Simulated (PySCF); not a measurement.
## HfF₃ (charge +1): single-point calculation

- system: HfF₃, charge +1
- method: RKS-based PBE0, Hf def2-TZVP with ECP60, F def2-TZVP; non-relativistic Hamiltonian with a scalar-relativistic core potential; density fitting (PySCF 2.14.0)

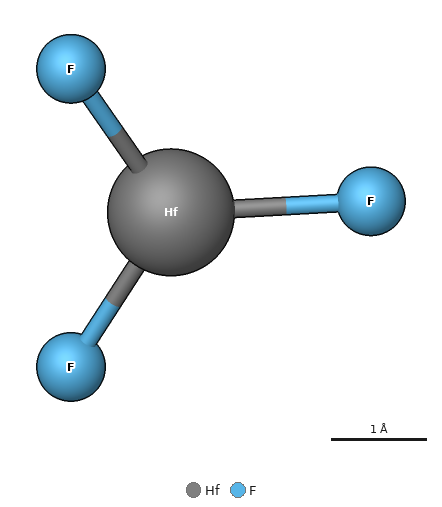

The input geometry (ball-and-stick view, seen at a tilt). Sticks mark near contacts.

Input:
```python
from pyscf import gto, scf, dft
mol = gto.M(atom='''
Hf     0.000000     0.000000     0.000000
F      2.116800     0.000000     0.000000
F     -1.058400     1.833200     0.000000
F     -1.058400    -1.833200     0.000000''',
    basis={'Hf': 'def2-TZVP', 'F': 'def2-TZVP'},
    ecp={'Hf': 'def2-TZVP'},
    charge=1, spin=0)
mf = dft.RKS(mol, xc='PBE0')
mf.grids.atom_grid = (50, 194)
aux = {'Hf': 'def2-universal-JKFIT', 'F': 'def2-universal-JKFIT'}
mf = mf.density_fit(auxbasis=aux)
mf.conv_tol = 1e-08
mf.diis_space = 10
mf.max_cycle = 60
mf.init_guess = 'minao'
mf.verbose = 4
mf.kernel()
```

The script is an equivalent of the set-up of the self-consistent field. The run itself was carried out by a driver, which started from the orbitals of the step before it where there was one and computed the further properties.

Launch command:
```bash
OMP_NUM_THREADS=4 python axn.py task.json out
```

Output:
```
init E= -328.767937109392
  HOMO = -0.632037817703288  LUMO = -0.314358914262616  gap/eV = 8.64448
cycle= 1 E= -346.956122210864  delta_E= -18.2  |g|= 1.12  |ddm|=  5.7
  HOMO = -0.493632249657015  LUMO = -0.475933123436881  gap/eV = 0.48162
cycle= 2 E= -338.159460452737  delta_E=  8.8  |g|= 6.64  |ddm|= 3.96
  HOMO = -0.593963678599238  LUMO = -0.398057782423816  gap/eV = 5.33087
cycle= 3 E= -347.191378160316  delta_E= -9.03  |g|= 0.385  |ddm|= 3.55
  HOMO = -0.638835480961921  LUMO = -0.441707299869094  gap/eV = 5.36413
cycle= 4 E= -347.205537400168  delta_E= -0.0142  |g|= 0.138  |ddm|= 0.188
  HOMO = -0.638258963197653  LUMO = -0.422148494413456  gap/eV = 5.88067
cycle= 5 E= -347.209640233209  delta_E= -0.0041  |g|= 0.0351  |ddm|= 0.0827
  HOMO = -0.640707162315172  LUMO = -0.420469028058722  gap/eV = 5.99298
cycle= 6 E= -347.209869516696  delta_E= -0.000229  |g|= 0.00307  |ddm|= 0.0174
  HOMO = -0.640640828935323  LUMO = -0.420424924176093  gap/eV = 5.99238
cycle= 7 E= -347.209869621344  delta_E= -1.05e-07  |g|= 0.00307  |ddm|= 0.00277
  HOMO = -0.640636518535195  LUMO = -0.420439260609665  gap/eV = 5.99187
cycle= 8 E= -347.209871153414  delta_E= -1.53e-06  |g|= 0.000426  |ddm|= 0.00152
  HOMO = -0.640620783615116  LUMO = -0.420469891532775  gap/eV = 5.99061
cycle= 9 E= -347.209871184753  delta_E= -3.13e-08  |g|= 4.2e-05  |ddm|= 0.000207
  HOMO = -0.640619242496485  LUMO = -0.420476271040737  gap/eV = 5.99040
cycle= 10 E= -347.209871185266  delta_E= -5.13e-10  |g|= 4.35e-06  |ddm|= 3.88e-05
  HOMO = -0.640618251837198  LUMO = -0.420476570980032  gap/eV = 5.99036
```

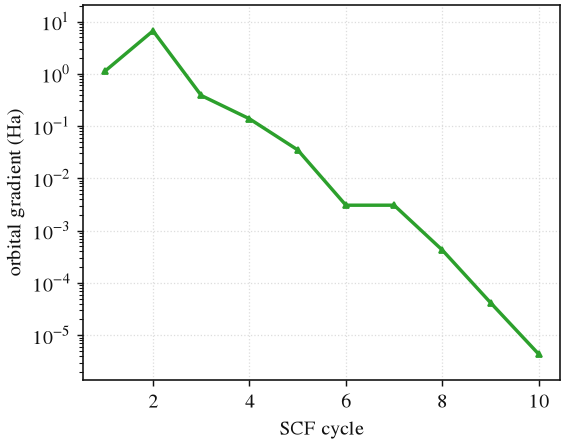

Convergence of the self-consistent field: orbital gradient against the SCF cycle. The residual comes down, with one marked jump up, by a factor of about 6, at step 2.

```
Extra cycle  E= -347.20987118526  delta_E= 5.8e-12  |g|= 8.53e-06  |ddm|= 6.85e-06
converged SCF energy = -347.20987118526
```

Results in brief:

| quantity | value |
| --- | --- |
| outcome | converged |
| SCF energy | −347.209871 hartree |
| hardware | 4 threads of Arm Neoverse V1, 24 GiB of memory available, shared host |
| wall time | 6.9 s (CPU time 22 s) |
| peak memory | 0.58 GiB |
